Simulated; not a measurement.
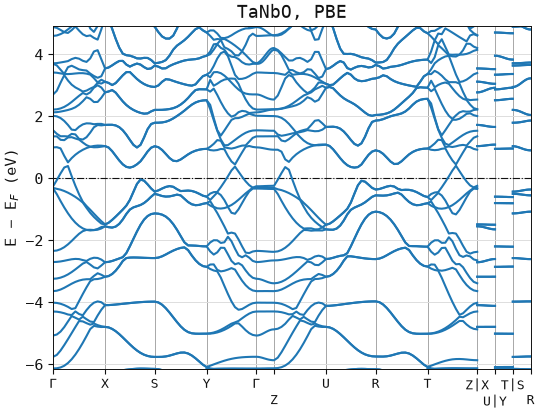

Band structure. Energies are counted from the Fermi level.

**Which Bravais lattice do the labels of the path belong to?**

A primitive orthorhombic lattice: the path Γ–X–S–Y–Γ–Z–U–R–T–Z|X–U|Y–T|S–R runs through the special points of its Brillouin zone.

The material is TaNbO, space group Pmmn, 6 atoms in the cell.

Level of theory: DFT PBE, scalar-relativistic, plane waves, PAW, no spin polarisation, 12×12×4 k mesh, 420 eV cutoff, Gaussian smearing of 0.1 eV.

**Does this material conduct, going by its bands?**

A metal: 1 band crosses the Fermi level along this path.

The structure is an invented one, so it need not be a known or stable phase. Spin-orbit coupling is left out, which matters for Ta.

Timing: the PBE single point behind this (6 atoms in its input) took 2.6 min of wall time on one thread of Intel Xeon at 2.7 GHz, with a peak memory of 0.96 GiB. The host was shared, and the program was a development build.
